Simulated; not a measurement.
# Run report: SiHCl2F, molecular dynamics (part 1 of 3)

SiHCl2F, computed with RKS PBE/def2-SVP.

It belongs to a series of runs on one base structure; here: dynamics from the highest image of the converged band.

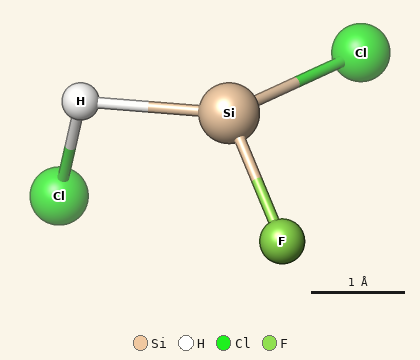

Fig. 1: The input geometry (ball-and-stick view, seen at a tilt). Bond lengths as drawn: Cl–H 1.62 Å, Cl–Si 2.07 Å, F–Si 1.63 Å and H–Si 1.64 Å.

The input:
```yaml
crystal:
  periodic: [false, false, false]
  atoms:
    - { symbol: Si, position_ang: [-0.381977, -0.014746, 0.344222] }
    - { symbol: H, position_ang: [0.84194, 0.032775, 1.432854] }
    - { symbol: Cl, position_ang: [2.147707, -0.049628, 0.485923] }
    - { symbol: F, position_ang: [-0.604191, 1.274446, -0.631757] }
    - { symbol: Cl, position_ang: [-0.828479, -1.683547, -0.799642] }
basis:
  gaussian: { orbitals: def2-SVP }
hamiltonian:
  xc: pbe
md:
  timestep: 0.5
  n_steps: 200
  ensemble: nve
  temperature: 300.0
  initial_velocities: maxwell_boltzmann
  seed: 11806
```

Launch command:
```bash
dft run input.yaml --threads 1 --pin off --max-ram 2048MiB --backend cpu --events-out ev --progress --plain --runs-dir out
```

Output:
```
Engine: dft, aarch64-unknown-linux-gnu
Functional definition: PBE
  parameter kappa = 0.804
  parameter beta = 0.06672455060314922
  exchange = pbe_x(kappa = kappa, mu = beta*pi^2/3)
  correlation = pbe_c(beta = beta)
792 factors; their error is unknown
mean field evaluation 1: about -35626.4165 eV, gradient 3.2e1 eV
mean field evaluation 2: about -35616.6353 eV, gradient 8.2e1 eV
mean field evaluation 4: about -35628.2607 eV, gradient 3.5e0 eV
mean field evaluation 8: about -35628.2988 eV, gradient 1.5e-1 eV
mean field evaluation 16: about -35628.2359 eV, gradient 2.9e-5 eV
mean field -35628.23589120 eV, -1309.3135193161 hartree, gradient 2.9e-5 eV, S^2 0.000000; 0 other end points of the search recorded, 0 dependent functions left out
the calculation of the forces begins
reference -35628.23591709 eV, -1309.3135202675 hartree; 29, 29 occupied and 44, 44 virtual orbitals, 792 factors
md step     0: t =     0.00 fs  T =   300.0 K  F+E_penalty+E_count = -35628.23589120 eV  E_kin = 0.116334 eV  conserved = -35628.11955720 eV  (26 SCF iters)
these checks for a lower state are left out or cut short: starts, cluster_reference, orbital_swaps, neighbouring_geometries, increment
792 factors; their error is unknown
mean field -35628.23561359 eV, -1309.3135091141 hartree, gradient 9.5e-6 eV, S^2 0.000000; 0 other end points of the search recorded, 0 dependent functions left out
the calculation of the forces begins
reference -35628.23563949 eV, -1309.3135100656 hartree; 29, 29 occupied and 44, 44 virtual orbitals, 792 factors
md step     1: t =     0.50 fs  T =   299.3 K  F+E_penalty+E_count = -35628.23561359 eV  E_kin = 0.116056 eV  conserved = -35628.11955764 eV  (29 SCF iters)
[... from here on the SCF iterations and repeated set-up lines of each step are left out, up to the last step ...]
md step     2: t =     1.00 fs  T =   297.5 K  F+E_penalty+E_count = -35628.23493883 eV  E_kin = 0.115382 eV  conserved = -35628.11955693 eV  (29 SCF iters)
md step     3: t =     1.50 fs  T =   294.8 K  F+E_penalty+E_count = -35628.23388172 eV  E_kin = 0.114326 eV  conserved = -35628.11955540 eV  (29 SCF iters)
md step     4: t =     2.00 fs  T =   291.2 K  F+E_penalty+E_count = -35628.23247005 eV  E_kin = 0.112917 eV  conserved = -35628.11955336 eV  (28 SCF iters)
md step     5: t =     2.50 fs  T =   286.7 K  F+E_penalty+E_count = -35628.23074329 eV  E_kin = 0.111193 eV  conserved = -35628.11955030 eV  (28 SCF iters)
md step     6: t =     3.00 fs  T =   281.6 K  F+E_penalty+E_count = -35628.22875327 eV  E_kin = 0.109207 eV  conserved = -35628.11954658 eV  (28 SCF iters)
md step     7: t =     3.50 fs  T =   276.0 K  F+E_penalty+E_count = -35628.22656193 eV  E_kin = 0.107020 eV  conserved = -35628.11954228 eV  (28 SCF iters)
md step     8: t =     4.00 fs  T =   270.0 K  F+E_penalty+E_count = -35628.22424010 eV  E_kin = 0.104703 eV  conserved = -35628.11953753 eV  (27 SCF iters)
md step     9: t =     4.50 fs  T =   263.9 K  F+E_penalty+E_count = -35628.22186580 eV  E_kin = 0.102333 eV  conserved = -35628.11953242 eV  (28 SCF iters)
md step    10: t =     5.00 fs  T =   257.9 K  F+E_penalty+E_count = -35628.21952243 eV  E_kin = 0.099995 eV  conserved = -35628.11952707 eV  (30 SCF iters)
md step    11: t =     5.50 fs  T =   252.1 K  F+E_penalty+E_count = -35628.21729694 eV  E_kin = 0.097775 eV  conserved = -35628.11952164 eV  (30 SCF iters)
md step    12: t =     6.00 fs  T =   246.9 K  F+E_penalty+E_count = -35628.21527766 eV  E_kin = 0.095761 eV  conserved = -35628.11951625 eV  (29 SCF iters)
md step    13: t =     6.50 fs  T =   242.5 K  F+E_penalty+E_count = -35628.21355245 eV  E_kin = 0.094041 eV  conserved = -35628.11951104 eV  (30 SCF iters)
md step    14: t =     7.00 fs  T =   239.1 K  F+E_penalty+E_count = -35628.21220628 eV  E_kin = 0.092700 eV  conserved = -35628.11950587 eV  (30 SCF iters)
md step    15: t =     7.50 fs  T =   236.8 K  F+E_penalty+E_count = -35628.21132027 eV  E_kin = 0.091819 eV  conserved = -35628.11950145 eV  (30 SCF iters)
md step    16: t =     8.00 fs  T =   235.9 K  F+E_penalty+E_count = -35628.21096780 eV  E_kin = 0.091470 eV  conserved = -35628.11949765 eV  (30 SCF iters)
md step    17: t =     8.50 fs  T =   236.5 K  F+E_penalty+E_count = -35628.21121329 eV  E_kin = 0.091719 eV  conserved = -35628.11949468 eV  (30 SCF iters)
md step    18: t =     9.00 fs  T =   238.8 K  F+E_penalty+E_count = -35628.21210929 eV  E_kin = 0.092617 eV  conserved = -35628.11949274 eV  (27 SCF iters)
md step    19: t =     9.50 fs  T =   242.9 K  F+E_penalty+E_count = -35628.21369369 eV  E_kin = 0.094202 eV  conserved = -35628.11949214 eV  (29 SCF iters)
md step    20: t =    10.00 fs  T =   248.8 K  F+E_penalty+E_count = -35628.21598640 eV  E_kin = 0.096493 eV  conserved = -35628.11949317 eV  (30 SCF iters)
md step    21: t =    10.50 fs  T =   256.6 K  F+E_penalty+E_count = -35628.21898539 eV  E_kin = 0.099490 eV  conserved = -35628.11949565 eV  (30 SCF iters)
md step    22: t =    11.00 fs  T =   266.0 K  F+E_penalty+E_count = -35628.22266465 eV  E_kin = 0.103164 eV  conserved = -35628.11950040 eV  (30 SCF iters)
md step    23: t =    11.50 fs  T =   277.1 K  F+E_penalty+E_count = -35628.22696929 eV  E_kin = 0.107462 eV  conserved = -35628.11950741 eV  (30 SCF iters)
md step    24: t =    12.00 fs  T =   289.6 K  F+E_penalty+E_count = -35628.23181450 eV  E_kin = 0.112298 eV  conserved = -35628.11951677 eV  (29 SCF iters)
md step    25: t =    12.50 fs  T =   303.2 K  F+E_penalty+E_count = -35628.23708544 eV  E_kin = 0.117557 eV  conserved = -35628.11952819 eV  (27 SCF iters)
md step    26: t =    13.00 fs  T =   317.4 K  F+E_penalty+E_count = -35628.24264190 eV  E_kin = 0.123101 eV  conserved = -35628.11954139 eV  (28 SCF iters)
md step    27: t =    13.50 fs  T =   332.1 K  F+E_penalty+E_count = -35628.24832673 eV  E_kin = 0.128772 eV  conserved = -35628.11955483 eV  (28 SCF iters)
md step    28: t =    14.00 fs  T =   346.6 K  F+E_penalty+E_count = -35628.25398414 eV  E_kin = 0.134417 eV  conserved = -35628.11956710 eV  (27 SCF iters)
md step    29: t =    14.50 fs  T =   360.8 K  F+E_penalty+E_count = -35628.25948355 eV  E_kin = 0.139908 eV  conserved = -35628.11957602 eV  (28 SCF iters)
md step    30: t =    15.00 fs  T =   374.4 K  F+E_penalty+E_count = -35628.26475147 eV  E_kin = 0.145172 eV  conserved = -35628.11957930 eV  (27 SCF iters)
md step    31: t =    15.50 fs  T =   387.4 K  F+E_penalty+E_count = -35628.26980499 eV  E_kin = 0.150230 eV  conserved = -35628.11957482 eV  (27 SCF iters)
md step    32: t =    16.00 fs  T =   400.3 K  F+E_penalty+E_count = -35628.27477948 eV  E_kin = 0.155218 eV  conserved = -35628.11956128 eV  (28 SCF iters)
md step    33: t =    16.50 fs  T =   413.6 K  F+E_penalty+E_count = -35628.27993970 eV  E_kin = 0.160400 eV  conserved = -35628.11954013 eV  (28 SCF iters)
md step    34: t =    17.00 fs  T =   428.4 K  F+E_penalty+E_count = -35628.28565834 eV  E_kin = 0.166143 eV  conserved = -35628.11951489 eV  (27 SCF iters)
md step    35: t =    17.50 fs  T =   445.8 K  F+E_penalty+E_count = -35628.29235844 eV  E_kin = 0.172868 eV  conserved = -35628.11949090 eV  (29 SCF iters)
md step    36: t =    18.00 fs  T =   466.6 K  F+E_penalty+E_count = -35628.30042358 eV  E_kin = 0.180948 eV  conserved = -35628.11947599 eV  (29 SCF iters)
md step    37: t =    18.50 fs  T =   491.5 K  F+E_penalty+E_count = -35628.31008828 eV  E_kin = 0.190613 eV  conserved = -35628.11947569 eV  (28 SCF iters)
md step    38: t =    19.00 fs  T =   520.5 K  F+E_penalty+E_count = -35628.32134905 eV  E_kin = 0.201856 eV  conserved = -35628.11949325 eV  (27 SCF iters)
md step    39: t =    19.50 fs  T =   552.9 K  F+E_penalty+E_count = -35628.33392007 eV  E_kin = 0.214393 eV  conserved = -35628.11952721 eV  (29 SCF iters)
md step    40: t =    20.00 fs  T =   587.2 K  F+E_penalty+E_count = -35628.34725899 eV  E_kin = 0.227687 eV  conserved = -35628.11957172 eV  (29 SCF iters)
md step    41: t =    20.50 fs  T =   621.6 K  F+E_penalty+E_count = -35628.36065919 eV  E_kin = 0.241041 eV  conserved = -35628.11961800 eV  (29 SCF iters)
md step    42: t =    21.00 fs  T =   654.3 K  F+E_penalty+E_count = -35628.37338523 eV  E_kin = 0.253728 eV  conserved = -35628.11965730 eV  (29 SCF iters)
md step    43: t =    21.50 fs  T =   683.7 K  F+E_penalty+E_count = -35628.38481261 eV  E_kin = 0.265130 eV  conserved = -35628.11968237 eV  (29 SCF iters)
md step    44: t =    22.00 fs  T =   708.8 K  F+E_penalty+E_count = -35628.39453961 eV  E_kin = 0.274850 eV  conserved = -35628.11968934 eV  (29 SCF iters)
md step    45: t =    22.50 fs  T =   729.2 K  F+E_penalty+E_count = -35628.40244801 eV  E_kin = 0.282770 eV  conserved = -35628.11967817 eV  (29 SCF iters)
md step    46: t =    23.00 fs  T =   745.4 K  F+E_penalty+E_count = -35628.40870772 eV  E_kin = 0.289056 eV  conserved = -35628.11965171 eV  (28 SCF iters)
md step    47: t =    23.50 fs  T =   758.5 K  F+E_penalty+E_count = -35628.41373445 eV  E_kin = 0.294120 eV  conserved = -35628.11961447 eV  (28 SCF iters)
md step    48: t =    24.00 fs  T =   769.9 K  F+E_penalty+E_count = -35628.41811627 eV  E_kin = 0.298544 eV  conserved = -35628.11957227 eV  (27 SCF iters)
md step    49: t =    24.50 fs  T =   781.3 K  F+E_penalty+E_count = -35628.42252205 eV  E_kin = 0.302991 eV  conserved = -35628.11953101 eV  (29 SCF iters)
md step    50: t =    25.00 fs  T =   794.5 K  F+E_penalty+E_count = -35628.42760617 eV  E_kin = 0.308110 eV  conserved = -35628.11949649 eV  (28 SCF iters)
md step    51: t =    25.50 fs  T =   810.9 K  F+E_penalty+E_count = -35628.43391584 eV  E_kin = 0.314442 eV  conserved = -35628.11947394 eV  (28 SCF iters)
md step    52: t =    26.00 fs  T =   831.2 K  F+E_penalty+E_count = -35628.44180746 eV  E_kin = 0.322340 eV  conserved = -35628.11946767 eV  (29 SCF iters)
md step    53: t =    26.50 fs  T =   855.9 K  F+E_penalty+E_count = -35628.45137741 eV  E_kin = 0.331896 eV  conserved = -35628.11948123 eV  (29 SCF iters)
md step    54: t =    27.00 fs  T =   884.3 K  F+E_penalty+E_count = -35628.46241327 eV  E_kin = 0.342898 eV  conserved = -35628.11951572 eV  (27 SCF iters)
md step    55: t =    27.50 fs  T =   915.0 K  F+E_penalty+E_count = -35628.47438080 eV  E_kin = 0.354812 eV  conserved = -35628.11956905 eV  (27 SCF iters)
md step    56: t =    28.00 fs  T =   946.0 K  F+E_penalty+E_count = -35628.48646285 eV  E_kin = 0.366828 eV  conserved = -35628.11963465 eV  (28 SCF iters)
md step    57: t =    28.50 fs  T =   974.7 K  F+E_penalty+E_count = -35628.49766939 eV  E_kin = 0.377969 eV  conserved = -35628.11970062 eV  (27 SCF iters)
md step    58: t =    29.00 fs  T =   998.7 K  F+E_penalty+E_count = -35628.50702893 eV  E_kin = 0.387279 eV  conserved = -35628.11974983 eV  (27 SCF iters)
md step    59: t =    29.50 fs  T =  1016.3 K  F+E_penalty+E_count = -35628.51384901 eV  E_kin = 0.394085 eV  conserved = -35628.11976416 eV  (27 SCF iters)
md step    60: t =    30.00 fs  T =  1027.0 K  F+E_penalty+E_count = -35628.51798782 eV  E_kin = 0.398257 eV  conserved = -35628.11973076 eV  (27 SCF iters)
md step    61: t =    30.50 fs  T =  1032.5 K  F+E_penalty+E_count = -35628.52003618 eV  E_kin = 0.400386 eV  conserved = -35628.11965028 eV  (28 SCF iters)
md step    62: t =    31.00 fs  T =  1036.0 K  F+E_penalty+E_count = -35628.52128818 eV  E_kin = 0.401746 eV  conserved = -35628.11954268 eV  (27 SCF iters)
md step    63: t =    31.50 fs  T =  1041.8 K  F+E_penalty+E_count = -35628.52342425 eV  E_kin = 0.403980 eV  conserved = -35628.11944419 eV  (28 SCF iters)
md step    64: t =    32.00 fs  T =  1053.6 K  F+E_penalty+E_count = -35628.52795744 eV  E_kin = 0.408563 eV  conserved = -35628.11939414 eV  (28 SCF iters)
md step    65: t =    32.50 fs  T =  1073.4 K  F+E_penalty+E_count = -35628.53564528 eV  E_kin = 0.416229 eV  conserved = -35628.11941624 eV  (29 SCF iters)
md step    66: t =    33.00 fs  T =  1100.2 K  F+E_penalty+E_count = -35628.54614337 eV  E_kin = 0.426638 eV  conserved = -35628.11950540 eV  (29 SCF iters)
md step    67: t =    33.50 fs  T =  1130.7 K  F+E_penalty+E_count = -35628.55808828 eV  E_kin = 0.438458 eV  conserved = -35628.11962989 eV  (28 SCF iters)
md step    68: t =    34.00 fs  T =  1160.0 K  F+E_penalty+E_count = -35628.56957984 eV  E_kin = 0.449833 eV  conserved = -35628.11974669 eV  (28 SCF iters)
md step    69: t =    34.50 fs  T =  1183.7 K  F+E_penalty+E_count = -35628.57883545 eV  E_kin = 0.459015 eV  conserved = -35628.11982032 eV  (28 SCF iters)
md step    70: t =    35.00 fs  T =  1198.9 K  F+E_penalty+E_count = -35628.58473673 eV  E_kin = 0.464902 eV  conserved = -35628.11983438 eV  (28 SCF iters)
md step    71: t =    35.50 fs  T =  1205.1 K  F+E_penalty+E_count = -35628.58708933 eV  E_kin = 0.467297 eV  conserved = -35628.11979280 eV  (29 SCF iters)
md step    72: t =    36.00 fs  T =  1203.9 K  F+E_penalty+E_count = -35628.58657347 eV  E_kin = 0.466860 eV  conserved = -35628.11971319 eV  (28 SCF iters)
md step    73: t =    36.50 fs  T =  1198.8 K  F+E_penalty+E_count = -35628.58447661 eV  E_kin = 0.464858 eV  conserved = -35628.11961814 eV  (28 SCF iters)
md step    74: t =    37.00 fs  T =  1193.5 K  F+E_penalty+E_count = -35628.58233584 eV  E_kin = 0.462806 eV  conserved = -35628.11952992 eV  (28 SCF iters)
md step    75: t =    37.50 fs  T =  1191.7 K  F+E_penalty+E_count = -35628.58158769 eV  E_kin = 0.462123 eV  conserved = -35628.11946506 eV  (29 SCF iters)
md step    76: t =    38.00 fs  T =  1196.2 K  F+E_penalty+E_count = -35628.58329101 eV  E_kin = 0.463856 eV  conserved = -35628.11943497 eV  (28 SCF iters)
md step    77: t =    38.50 fs  T =  1208.1 K  F+E_penalty+E_count = -35628.58794032 eV  E_kin = 0.468496 eV  conserved = -35628.11944479 eV  (28 SCF iters)
md step    78: t =    39.00 fs  T =  1227.2 K  F+E_penalty+E_count = -35628.59537972 eV  E_kin = 0.475886 eV  conserved = -35628.11949355 eV  (27 SCF iters)
md step    79: t =    39.50 fs  T =  1251.3 K  F+E_penalty+E_count = -35628.60481908 eV  E_kin = 0.485245 eV  conserved = -35628.11957369 eV  (29 SCF iters)
md step    80: t =    40.00 fs  T =  1277.2 K  F+E_penalty+E_count = -35628.61495913 eV  E_kin = 0.495288 eV  conserved = -35628.11967066 eV  (27 SCF iters)
md step    81: t =    40.50 fs  T =  1300.9 K  F+E_penalty+E_count = -35628.62423062 eV  E_kin = 0.504468 eV  conserved = -35628.11976282 eV  (27 SCF iters)
md step    82: t =    41.00 fs  T =  1318.6 K  F+E_penalty+E_count = -35628.63113875 eV  E_kin = 0.511314 eV  conserved = -35628.11982446 eV  (27 SCF iters)
md step    83: t =    41.50 fs  T =  1327.6 K  F+E_penalty+E_count = -35628.63466461 eV  E_kin = 0.514832 eV  conserved = -35628.11983245 eV  (27 SCF iters)
md step    84: t =    42.00 fs  T =  1327.7 K  F+E_penalty+E_count = -35628.63462169 eV  E_kin = 0.514846 eV  conserved = -35628.11977541 eV  (27 SCF iters)
md step    85: t =    42.50 fs  T =  1320.7 K  F+E_penalty+E_count = -35628.63182174 eV  E_kin = 0.512158 eV  conserved = -35628.11966373 eV  (27 SCF iters)
md step    86: t =    43.00 fs  T =  1311.0 K  F+E_penalty+E_count = -35628.62790957 eV  E_kin = 0.508378 eV  conserved = -35628.11953178 eV  (27 SCF iters)
md step    87: t =    43.50 fs  T =  1303.3 K  F+E_penalty+E_count = -35628.62483633 eV  E_kin = 0.505407 eV  conserved = -35628.11942893 eV  (27 SCF iters)
md step    88: t =    44.00 fs  T =  1301.6 K  F+E_penalty+E_count = -35628.62412213 eV  E_kin = 0.504725 eV  conserved = -35628.11939749 eV  (27 SCF iters)
md step    89: t =    44.50 fs  T =  1306.9 K  F+E_penalty+E_count = -35628.62622897 eV  E_kin = 0.506778 eV  conserved = -35628.11945135 eV  (27 SCF iters)
md step    90: t =    45.00 fs  T =  1317.2 K  F+E_penalty+E_count = -35628.63035892 eV  E_kin = 0.510791 eV  conserved = -35628.11956809 eV  (27 SCF iters)
md step    91: t =    45.50 fs  T =  1328.3 K  F+E_penalty+E_count = -35628.63478789 eV  E_kin = 0.515087 eV  conserved = -35628.11970122 eV  (27 SCF iters)
md step    92: t =    46.00 fs  T =  1335.2 K  F+E_penalty+E_count = -35628.63755954 eV  E_kin = 0.517757 eV  conserved = -35628.11980299 eV  (27 SCF iters)
md step    93: t =    46.50 fs  T =  1334.2 K  F+E_penalty+E_count = -35628.63720265 eV  E_kin = 0.517359 eV  conserved = -35628.11984397 eV  (28 SCF iters)
md step    94: t =    47.00 fs  T =  1323.9 K  F+E_penalty+E_count = -35628.63318238 eV  E_kin = 0.513363 eV  conserved = -35628.11981967 eV  (27 SCF iters)
md step    95: t =    47.50 fs  T =  1305.5 K  F+E_penalty+E_count = -35628.62597775 eV  E_kin = 0.506233 eV  conserved = -35628.11974453 eV  (27 SCF iters)
md step    96: t =    48.00 fs  T =  1282.2 K  F+E_penalty+E_count = -35628.61685668 eV  E_kin = 0.497213 eV  conserved = -35628.11964379 eV  (27 SCF iters)
md step    97: t =    48.50 fs  T =  1258.3 K  F+E_penalty+E_count = -35628.60748923 eV  E_kin = 0.487947 eV  conserved = -35628.11954257 eV  (27 SCF iters)
md step    98: t =    49.00 fs  T =  1238.0 K  F+E_penalty+E_count = -35628.59954508 eV  E_kin = 0.480083 eV  conserved = -35628.11946182 eV  (26 SCF iters)
md step    99: t =    49.50 fs  T =  1224.8 K  F+E_penalty+E_count = -35628.59435747 eV  E_kin = 0.474942 eV  conserved = -35628.11941560 eV  (27 SCF iters)
md step   100: t =    50.00 fs  T =  1220.5 K  F+E_penalty+E_count = -35628.59269253 eV  E_kin = 0.473282 eV  conserved = -35628.11941038 eV  (27 SCF iters)
md step   101: t =    50.50 fs  T =  1225.4 K  F+E_penalty+E_count = -35628.59463241 eV  E_kin = 0.475185 eV  conserved = -35628.11944708 eV  (27 SCF iters)
md step   102: t =    51.00 fs  T =  1237.9 K  F+E_penalty+E_count = -35628.59956400 eV  E_kin = 0.480044 eV  conserved = -35628.11951985 eV  (27 SCF iters)
md step   103: t =    51.50 fs  T =  1255.0 K  F+E_penalty+E_count = -35628.60627781 eV  E_kin = 0.486662 eV  conserved = -35628.11961616 eV  (27 SCF iters)
md step   104: t =    52.00 fs  T =  1272.5 K  F+E_penalty+E_count = -35628.61317784 eV  E_kin = 0.493462 eV  conserved = -35628.11971604 eV  (27 SCF iters)
md step   105: t =    52.50 fs  T =  1286.3 K  F+E_penalty+E_count = -35628.61860269 eV  E_kin = 0.498808 eV  conserved = -35628.11979460 eV  (27 SCF iters)
md step   106: t =    53.00 fs  T =  1293.0 K  F+E_penalty+E_count = -35628.62122499 eV  E_kin = 0.501399 eV  conserved = -35628.11982613 eV  (27 SCF iters)
md step   107: t =    53.50 fs  T =  1291.1 K  F+E_penalty+E_count = -35628.62045254 eV  E_kin = 0.500660 eV  conserved = -35628.11979301 eV  (27 SCF iters)
```

The PBE/def2-SVP dynamics run behind this (5 atoms in its input) took 5.3 min of wall time on one thread of Arm Neoverse V1, with a peak memory of 0.12 GiB. The host was shared with other jobs. The program was a development build.
